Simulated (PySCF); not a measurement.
Geometry relaxation of C₂H₇AlFN

System: C₂H₇AlFN, SMILES C[N](C)[AlH][F].
Method: PBE0-D3(BJ)/def2-SVP geometry optimisation, gas phase (PySCF 2.14.0).

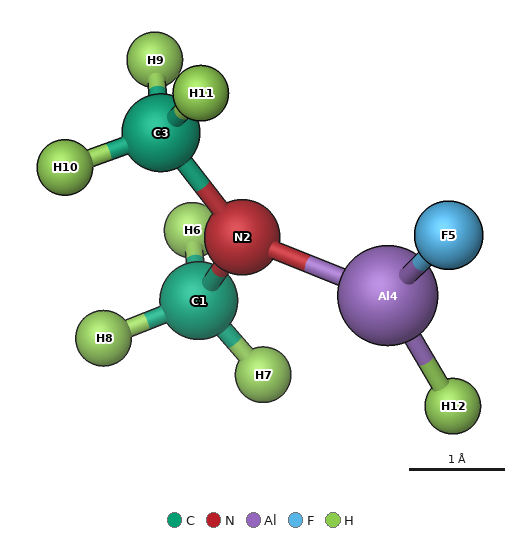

Fig. 1: The structure as given in the input (ball-and-stick view, seen at a tilt; atoms are numbered from 1 in the order of the input). Sticks mark near contacts.

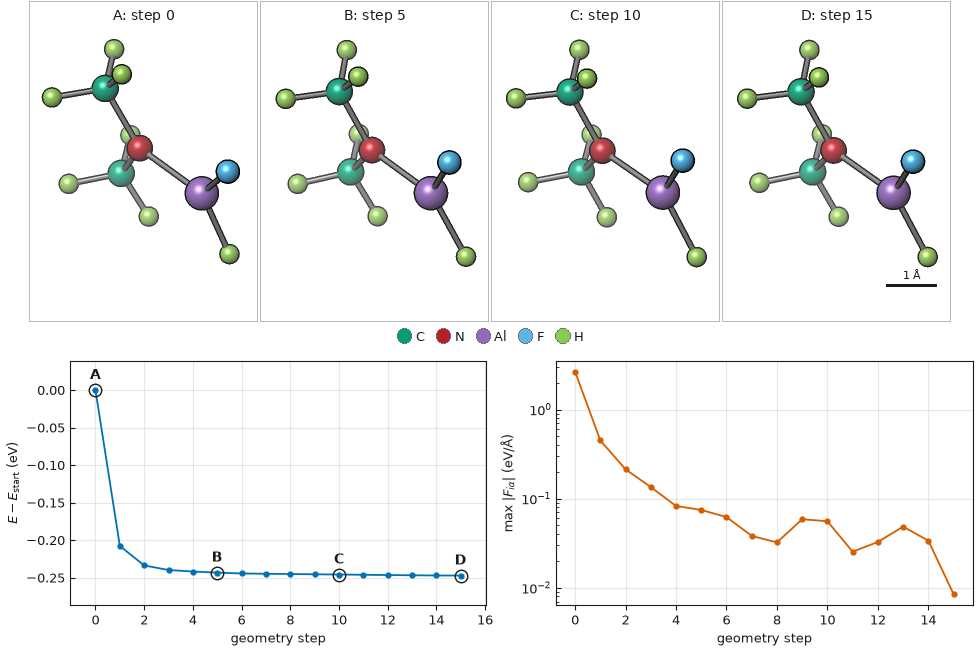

Fig. 2: Frames of the relaxation (ball-and-stick view, seen at a tilt) above the curves, on which the letters mark them (steps are counted from 0).

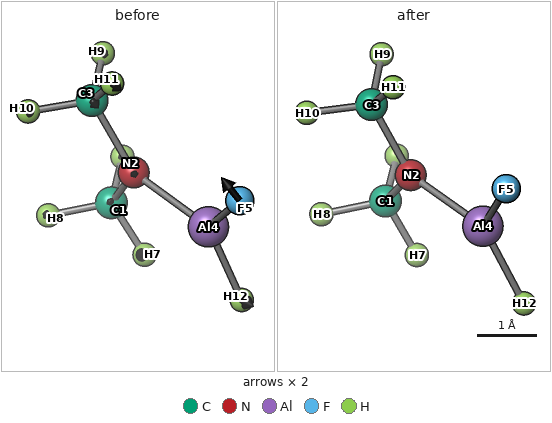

Fig. 3: Before (left) and after (right) the relaxation, at one scale (ball-and-stick view, seen at a tilt). The black arrows give the displacements, magnified 2 times. After 15 geometry steps the energy has fallen by 0.247 eV. Largest force component: 2.7 eV/Å at the start, 0.0085 eV/Å at the end. The largest move after the best rigid fit is that of F5, 0.26 Å. By element the largest moves are F 0.26 Å, H 0.15 Å, C 0.10 Å, N 0.06 Å, Al 0.04 Å. Among the contacts that change: Al4–H12 1.505 → 1.573 Å, N2–Al4 1.829 → 1.772 Å, Al4–F5 1.615 → 1.667 Å, C3–H9 1.064 → 1.108 Å. Among the angles that change: N2–Al4–F5 123.7° → 117.0°, N2–Al4–H12 117.1° → 122.2°, C1–N2–Al4 117.7° → 122.7°. (Atoms are counted from 1 in the order of the input.)

The input that produced these results follows, with the program's output.

**Input file**
```
{"job": {"xc": "PBE0", "basis": "def2-SVP", "d3": "d3bj", "grid": 1, "shake": 0.01, "kind": "geom"}, "charge": 0, "multiplicity": 1}
C     -0.833970    -1.113390    -0.003090
N      0.049960     0.036390    -0.004880
C     -0.644750     1.320690     0.030750
Al     1.851290    -0.276560    -0.050160
F      2.965350     0.893060    -0.060660
H     -1.519770    -1.056580    -0.882650
H     -0.256080    -2.008570    -0.040640
H     -1.460820    -1.096310     0.889510
H     -1.277810     1.458240    -0.813530
H     -1.242790     1.410820     0.951970
H      0.111350     2.117550     0.051800
H      2.297730    -1.713610    -0.077460
```

The first line tells a small driver script what to run in PySCF; the rest is the geometry in Å.

Run as:
```bash
OMP_NUM_THREADS=1 python <driver script> task.json out
```

**What the program printed**
```
step   0  E = -476.90882912  max force = 0.051763
step   1  E = -476.91645681  max force = 0.008741
step   2  E = -476.91741239  max force = 0.004150
step   3  E = -476.91763524  max force = 0.002626
step   4  E = -476.91771004  max force = 0.001610
step   5  E = -476.91776399  max force = 0.001452
step   6  E = -476.91780513  max force = 0.001210
step   7  E = -476.91782031  max force = 0.000743
step   8  E = -476.91783203  max force = 0.000629
step   9  E = -476.91784558  max force = 0.001144
step  10  E = -476.91785742  max force = 0.001085
step  11  E = -476.91786992  max force = 0.000495
step  12  E = -476.91788245  max force = 0.000637
step  13  E = -476.91789416  max force = 0.000943
step  14  E = -476.91790349  max force = 0.000658
step  15  E = -476.91790760  max force = 0.000166
optimisation converged
```

**Trajectory as extended XYZ (Å, eV, eV/Å), 16 frames, from step=0 to step=15**
```
12
Properties=species:S:1:pos:R:3:forces:R:3 step=0 energy=-12977.35025
C    -0.8340   -1.1134   -0.0031   -0.4506   1.8708  -0.6335
N     0.0500    0.0364   -0.0049    1.0128   0.1610  -0.0878
C    -0.6448    1.3207    0.0307    1.6718  -0.8958   1.2530
Al    1.8513   -0.2766   -0.0502   -2.6617  -0.1320   0.0537
F     2.9653    0.8931   -0.0607    1.0403   1.3820  -0.0052
H    -1.5198   -1.0566   -0.8827    0.1430  -0.3131   0.2060
H    -0.2561   -2.0086   -0.0406    0.4629  -1.1961  -0.0414
H    -1.4608   -1.0963    0.8895   -0.3354  -0.2683   0.4567
H    -1.2778    1.4582   -0.8135   -0.9295   0.2065  -1.1786
H    -1.2428    1.4108    0.9520   -0.2058   0.0743   0.0645
H     0.1114    2.1176    0.0518   -0.1039   0.1969  -0.0664
H     2.2977   -1.7136   -0.0775    0.3560  -1.0863  -0.0209
12
Properties=species:S:1:pos:R:3:forces:R:3 step=1 energy=-12977.55781
C    -0.9741   -0.9849   -0.0766    0.2357  -0.4269   0.1070
N     0.0669    0.0082   -0.0289   -0.0420  -0.1265   0.1154
C    -0.4051    1.3625   -0.0848   -0.4329   0.1736  -0.2594
Al    1.7385   -0.5082    0.2280    0.4495   0.3700  -0.2356
F     2.8692    0.7391    0.2544   -0.2113  -0.3918   0.0780
H    -1.5760   -0.9180   -1.0003   -0.0607   0.0373  -0.0655
H    -0.5089   -1.9959   -0.0596   -0.2921   0.2086   0.0083
H    -1.6709   -0.9232    0.7856    0.0202   0.0275  -0.0747
H    -1.0128    1.5499   -1.0069    0.2652  -0.0544   0.2683
H    -1.0661    1.6036    0.7715   -0.0011   0.0118   0.0217
H     0.4249    2.0816   -0.0729    0.0875  -0.0185  -0.0268
H     2.1517   -2.0376    0.2843   -0.0180   0.1892   0.0632
12
Properties=species:S:1:pos:R:3:forces:R:3 step=2 energy=-12977.58381
C    -0.9740   -0.9921   -0.0757    0.0604  -0.0934  -0.0406
N     0.0715    0.0035   -0.0369   -0.0419  -0.1269   0.1119
C    -0.4269    1.3525   -0.0864   -0.0349   0.1010  -0.0928
Al    1.7673   -0.4702    0.1840    0.1277   0.0787   0.0249
F     2.9505    0.7093    0.2983   -0.2134  -0.1081  -0.0351
H    -1.5870   -0.9068   -0.9941   -0.0081   0.0151  -0.0003
H    -0.5536   -2.0134   -0.0624    0.0005   0.0795   0.0146
H    -1.6653   -0.9122    0.7868    0.0030   0.0357  -0.0115
H    -1.0303    1.5321   -1.0007    0.0626  -0.0017   0.0439
H    -1.0806    1.5920    0.7767    0.0262  -0.0262  -0.0025
H     0.4045    2.0726   -0.0869   -0.0009   0.0385   0.0085
H     2.1610   -1.9903    0.2913    0.0188   0.0077  -0.0212
12
Properties=species:S:1:pos:R:3:forces:R:3 step=3 energy=-12977.58987
C    -0.9801   -1.0002   -0.0758   -0.0553   0.1094  -0.0481
N     0.0664   -0.0070   -0.0301    0.0077  -0.1350   0.0738
C    -0.4148    1.3509   -0.0845    0.0285   0.0047  -0.0075
Al    1.7618   -0.4798    0.1845    0.0024   0.1031   0.0031
F     2.8896    0.7457    0.2923   -0.0145  -0.0238  -0.0107
H    -1.5878   -0.9114   -0.9981   -0.0009  -0.0112   0.0089
H    -0.5668   -2.0209   -0.0553    0.0481  -0.0060   0.0104
H    -1.6767   -0.9102    0.7808   -0.0210   0.0037   0.0010
H    -1.0051    1.5387   -1.0018   -0.0088   0.0002  -0.0294
H    -1.0696    1.5967    0.7753    0.0053  -0.0160  -0.0039
H     0.4255    2.0620   -0.0788   -0.0078  -0.0145   0.0178
H     2.1950   -1.9875    0.2853    0.0164  -0.0146  -0.0155
12
Properties=species:S:1:pos:R:3:forces:R:3 step=4 energy=-12977.59191
C    -0.9861   -0.9987   -0.0754   -0.0145   0.0360  -0.0124
N     0.0672   -0.0154   -0.0196   -0.0675  -0.0737   0.0379
C    -0.4134    1.3424   -0.0824    0.0828   0.0274   0.0221
Al    1.7654   -0.4761    0.1916   -0.0308   0.0352  -0.0432
F     2.8729    0.7654    0.2856    0.0495   0.0336   0.0099
H    -1.5836   -0.9106   -1.0044    0.0132  -0.0075  -0.0006
H    -0.5746   -2.0195   -0.0447    0.0085  -0.0400   0.0058
H    -1.6928   -0.9004    0.7724   -0.0071  -0.0026   0.0000
H    -0.9914    1.5292   -1.0072   -0.0185   0.0014  -0.0304
H    -1.0768    1.5864    0.7707   -0.0135   0.0000  -0.0048
H     0.4274    2.0526   -0.0657   -0.0086  -0.0012   0.0120
H     2.2229   -1.9783    0.2729    0.0065  -0.0087   0.0037
12
Properties=species:S:1:pos:R:3:forces:R:3 step=5 energy=-12977.59338
C    -0.9908   -1.0085   -0.0740   -0.0126   0.0405   0.0119
N     0.0590   -0.0233   -0.0074    0.0067  -0.0134   0.0206
C    -0.4115    1.3385   -0.0788    0.0057  -0.0240   0.0197
Al    1.7639   -0.4604    0.1929   -0.0298  -0.0613  -0.0571
F     2.8568    0.7928    0.2800    0.0641   0.0747   0.0170
H    -1.5751   -0.9276   -1.0117    0.0122  -0.0086  -0.0117
H    -0.5743   -2.0274   -0.0302   -0.0134  -0.0222   0.0017
H    -1.7113   -0.9069    0.7622    0.0084  -0.0074  -0.0029
H    -0.9728    1.5278   -1.0140   -0.0155   0.0119  -0.0125
H    -1.0868    1.5848    0.7639   -0.0248   0.0136  -0.0061
H     0.4328    2.0435   -0.0466   -0.0003  -0.0038   0.0041
H     2.2472   -1.9563    0.2574   -0.0007   0.0001   0.0153
12
Properties=species:S:1:pos:R:3:forces:R:3 step=6 energy=-12977.59449
C    -0.9917   -1.0136   -0.0730    0.0090  -0.0163   0.0087
N     0.0589   -0.0306    0.0001   -0.0079   0.0424   0.0092
C    -0.4156    1.3305   -0.0756    0.0071  -0.0164   0.0045
Al    1.7709   -0.4483    0.1865   -0.0297  -0.0622  -0.0233
F     2.8472    0.8205    0.2781    0.0402   0.0498   0.0048
H    -1.5658   -0.9351   -1.0172    0.0043  -0.0079  -0.0087
H    -0.5791   -2.0343   -0.0209   -0.0141  -0.0015   0.0004
H    -1.7202   -0.9071    0.7556    0.0120  -0.0030  -0.0030
H    -0.9661    1.5202   -1.0179   -0.0030   0.0052   0.0028
H    -1.1030    1.5751    0.7580   -0.0132  -0.0020  -0.0035
H     0.4263    2.0377   -0.0314   -0.0001   0.0026   0.0011
H     2.2755   -1.9379    0.2516   -0.0045   0.0095   0.0070
12
Properties=species:S:1:pos:R:3:forces:R:3 step=7 energy=-12977.59491
C    -0.9874   -1.0191   -0.0731    0.0101  -0.0234   0.0010
N     0.0586   -0.0314    0.0024    0.0058   0.0382   0.0003
C    -0.4219    1.3275   -0.0733   -0.0132  -0.0066  -0.0026
Al    1.7743   -0.4382    0.1817   -0.0022  -0.0218  -0.0017
F     2.8454    0.8376    0.2719   -0.0024   0.0047  -0.0041
H    -1.5574   -0.9461   -1.0204    0.0010  -0.0022  -0.0007
H    -0.5731   -2.0390   -0.0163   -0.0008   0.0078   0.0010
H    -1.7189   -0.9131    0.7525    0.0018   0.0000  -0.0013
H    -0.9671    1.5182   -1.0190    0.0055  -0.0002   0.0068
H    -1.1178    1.5663    0.7550   -0.0024  -0.0047  -0.0006
H     0.4161    2.0388   -0.0208   -0.0018   0.0017   0.0010
H     2.2866   -1.9246    0.2531   -0.0015   0.0063   0.0010
12
Properties=species:S:1:pos:R:3:forces:R:3 step=8 energy=-12977.59523
C    -0.9787   -1.0270   -0.0731    0.0073  -0.0199  -0.0053
N     0.0587   -0.0302    0.0046    0.0117   0.0234  -0.0037
C    -0.4330    1.3244   -0.0702   -0.0220   0.0025  -0.0048
Al    1.7780   -0.4247    0.1769    0.0216   0.0226   0.0123
F     2.8416    0.8601    0.2588   -0.0323  -0.0323  -0.0087
H    -1.5446   -0.9622   -1.0235   -0.0027   0.0015   0.0046
H    -0.5575   -2.0437   -0.0110    0.0091   0.0078   0.0012
H    -1.7142   -0.9243    0.7491   -0.0050   0.0018   0.0004
H    -0.9722    1.5152   -1.0194    0.0069  -0.0038   0.0045
H    -1.1388    1.5535    0.7526    0.0061  -0.0058   0.0022
H     0.3981    2.0429   -0.0075   -0.0027   0.0011   0.0008
H     2.2997   -1.9069    0.2564    0.0020   0.0011  -0.0035
12
Properties=species:S:1:pos:R:3:forces:R:3 step=9 energy=-12977.59560
C    -0.9615   -1.0410   -0.0724    0.0019  -0.0080  -0.0078
N     0.0591   -0.0270    0.0080    0.0128   0.0004  -0.0087
C    -0.4543    1.3193   -0.0650   -0.0208   0.0091  -0.0038
Al    1.7842   -0.4002    0.1697    0.0364   0.0588   0.0198
F     2.8337    0.8983    0.2343   -0.0487  -0.0559  -0.0082
H    -1.5223   -0.9902   -1.0268   -0.0048   0.0043   0.0080
H    -0.5248   -2.0505   -0.0026    0.0150   0.0038   0.0005
H    -1.7033   -0.9462    0.7447   -0.0083   0.0012   0.0023
H    -0.9855    1.5082   -1.0190    0.0033  -0.0063   0.0006
H    -1.1740    1.5303    0.7507    0.0115  -0.0036   0.0047
H     0.3637    2.0514    0.0122   -0.0034   0.0001  -0.0006
H     2.3222   -1.8754    0.2600    0.0051  -0.0040  -0.0069
12
Properties=species:S:1:pos:R:3:forces:R:3 step=10 energy=-12977.59592
C    -0.9438   -1.0542   -0.0710   -0.0030   0.0048  -0.0047
N     0.0598   -0.0231    0.0100    0.0077  -0.0167  -0.0107
C    -0.4758    1.3145   -0.0608   -0.0095   0.0085  -0.0020
Al    1.7897   -0.3761    0.1635    0.0287   0.0558   0.0179
F     2.8251    0.9334    0.2133   -0.0357  -0.0435  -0.0035
H    -1.5029   -1.0155   -1.0270   -0.0041   0.0038   0.0065
H    -0.4901   -2.0557    0.0034    0.0120  -0.0009  -0.0010
H    -1.6897   -0.9691    0.7436   -0.0052  -0.0011   0.0035
H    -1.0042    1.4989   -1.0170   -0.0029  -0.0058  -0.0015
H    -1.2032    1.5091    0.7519    0.0093   0.0001   0.0052
H     0.3292    2.0600    0.0245   -0.0025  -0.0005  -0.0022
H     2.3433   -1.8451    0.2592    0.0053  -0.0045  -0.0076
12
Properties=species:S:1:pos:R:3:forces:R:3 step=11 energy=-12977.59626
C    -0.9274   -1.0659   -0.0685   -0.0062   0.0139   0.0017
N     0.0606   -0.0193    0.0103   -0.0006  -0.0254  -0.0106
C    -0.4958    1.3099   -0.0580    0.0058   0.0037   0.0000
Al    1.7945   -0.3537    0.1580    0.0052   0.0228   0.0102
F     2.8163    0.9645    0.2003   -0.0044  -0.0059   0.0009
H    -1.4890   -1.0363   -1.0233   -0.0014   0.0016   0.0029
H    -0.4569   -2.0596    0.0060    0.0035  -0.0042  -0.0027
H    -1.6736   -0.9917    0.7470    0.0013  -0.0036   0.0034
H    -1.0283    1.4870   -1.0131   -0.0083  -0.0036  -0.0010
H    -1.2237    1.4918    0.7569    0.0026   0.0034   0.0041
H     0.2977    2.0678    0.0267   -0.0010  -0.0011  -0.0032
H     2.3627   -1.8175    0.2517    0.0033  -0.0015  -0.0057
12
Properties=species:S:1:pos:R:3:forces:R:3 step=12 energy=-12977.59660
C    -0.9120   -1.0773   -0.0649   -0.0059   0.0155   0.0078
N     0.0614   -0.0166    0.0093   -0.0081  -0.0253  -0.0094
C    -0.5147    1.3043   -0.0561    0.0169  -0.0004   0.0021
Al    1.7994   -0.3306    0.1519   -0.0190  -0.0178   0.0010
F     2.8060    0.9970    0.1935    0.0261   0.0327   0.0025
H    -1.4799   -1.0544   -1.0160    0.0008  -0.0008  -0.0011
H    -0.4256   -2.0637    0.0055   -0.0050  -0.0050  -0.0036
H    -1.6548   -1.0151    0.7551    0.0070  -0.0047   0.0028
H    -1.0578    1.4713   -1.0070   -0.0100  -0.0008   0.0015
H    -1.2373    1.4771    0.7654   -0.0039   0.0047   0.0021
H     0.2683    2.0738    0.0203    0.0004  -0.0009  -0.0036
H     2.3843   -1.7888    0.2368    0.0007   0.0028  -0.0022
12
Properties=species:S:1:pos:R:3:forces:R:3 step=13 energy=-12977.59692
C    -0.8977   -1.0889   -0.0599   -0.0032   0.0105   0.0095
N     0.0620   -0.0155    0.0072   -0.0108  -0.0191  -0.0070
C    -0.5325    1.2975   -0.0542    0.0181  -0.0014   0.0035
Al    1.8045   -0.3068    0.1437   -0.0296  -0.0402  -0.0059
F     2.7942    1.0323    0.1874    0.0375   0.0485   0.0009
H    -1.4752   -1.0707   -1.0053    0.0014  -0.0019  -0.0024
H    -0.3971   -2.0687    0.0026   -0.0091  -0.0029  -0.0029
H    -1.6333   -1.0391    0.7674    0.0089  -0.0035   0.0019
H    -1.0910    1.4533   -0.9981   -0.0072   0.0012   0.0037
H    -1.2458    1.4640    0.7767   -0.0065   0.0034   0.0006
H     0.2410    2.0777    0.0087    0.0013  -0.0001  -0.0031
H     2.4083   -1.7580    0.2176   -0.0008   0.0054   0.0011
12
Properties=species:S:1:pos:R:3:forces:R:3 step=14 energy=-12977.59717
C    -0.8864   -1.0992   -0.0541   -0.0005   0.0023   0.0062
N     0.0624   -0.0159    0.0043   -0.0076  -0.0087  -0.0034
C    -0.5470    1.2906   -0.0518    0.0097   0.0008   0.0041
Al    1.8090   -0.2855    0.1328   -0.0216  -0.0333  -0.0080
F     2.7828    1.0659    0.1769    0.0258   0.0338  -0.0026
H    -1.4757   -1.0839   -0.9922    0.0004  -0.0014  -0.0009
H    -0.3749   -2.0741   -0.0018   -0.0070  -0.0001  -0.0007
H    -1.6119   -1.0607    0.7827    0.0058  -0.0008   0.0015
H    -1.1226    1.4365   -0.9870   -0.0017   0.0020   0.0035
H    -1.2490    1.4533    0.7897   -0.0040   0.0006  -0.0003
H     0.2190    2.0792   -0.0043    0.0013   0.0004  -0.0016
H     2.4315   -1.7291    0.1986   -0.0006   0.0045   0.0024
12
Properties=species:S:1:pos:R:3:forces:R:3 step=15 energy=-12977.59728
C    -0.8820   -1.1048   -0.0488    0.0008  -0.0025   0.0014
N     0.0624   -0.0174    0.0016   -0.0014  -0.0005  -0.0002
C    -0.5532    1.2865   -0.0494   -0.0004   0.0021   0.0033
Al    1.8115   -0.2747    0.1222   -0.0055  -0.0085  -0.0060
F     2.7760    1.0849    0.1620    0.0046   0.0047  -0.0049
H    -1.4811   -1.0898   -0.9808   -0.0011  -0.0003   0.0015
H    -0.3663   -2.0778   -0.0049   -0.0017   0.0016   0.0013
H    -1.5983   -1.0718    0.7959    0.0009   0.0014   0.0015
H    -1.1409    1.4281   -0.9777    0.0022   0.0017   0.0012
H    -1.2463    1.4484    0.7998    0.0001  -0.0014  -0.0002
H     0.2100    2.0785   -0.0128    0.0009   0.0005   0.0001
H     2.4455   -1.7130    0.1867    0.0005   0.0013   0.0010
```

**Summary**

```json
{"quantity": "outcome", "value": "converged"}
{"quantity": "total energy", "value": "−476.917908 hartree"}
{"quantity": "dipole moment", "value": "1.96 D"}
{"quantity": "point group", "value": "Cs"}
{"quantity": "hardware", "value": "1 CPU thread, shared host"}
{"quantity": "wall time", "value": "61 s"}
{"quantity": "peak memory", "value": "0.45 GiB"}
```

Hardware used: one thread of Arm Neoverse V1. The machine was shared with other jobs.
